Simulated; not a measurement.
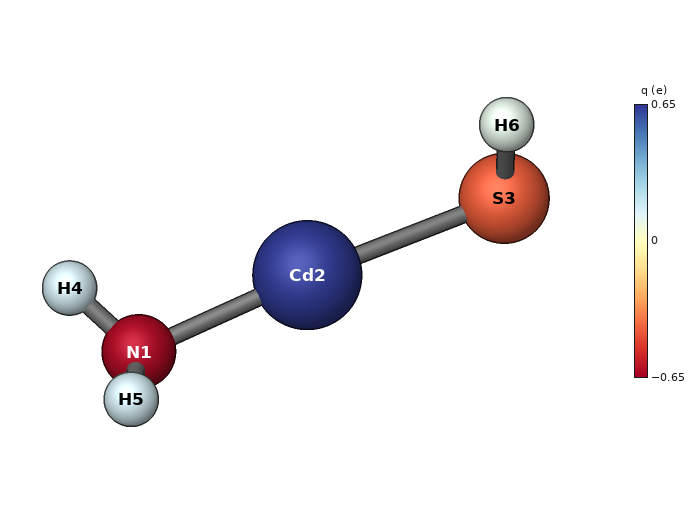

Atoms are coloured by their Mulliken charges. The geometry was computed by an optimisation with PBE0-D4/def2-TZVP. Level of theory: RKS r2SCAN-D4/def2-TZVPP, core potentials on Cd.

Give the Mulliken charges atom by atom.

```csv
atom,value (e)
N1,−0.61
Cd2,0.63
S3,−0.42
H4,0.15
H5,0.15
H6,0.10
```

Mulliken values depend strongly on the basis set and can even reverse the polarity of a bond.

Run time: the r2SCAN-D4/def2-TZVPP single point behind this (6 atoms in its input) took 2.5 s (wall time) on 4 threads of Arm Neoverse V2. The host was shared, and the program was a development build.
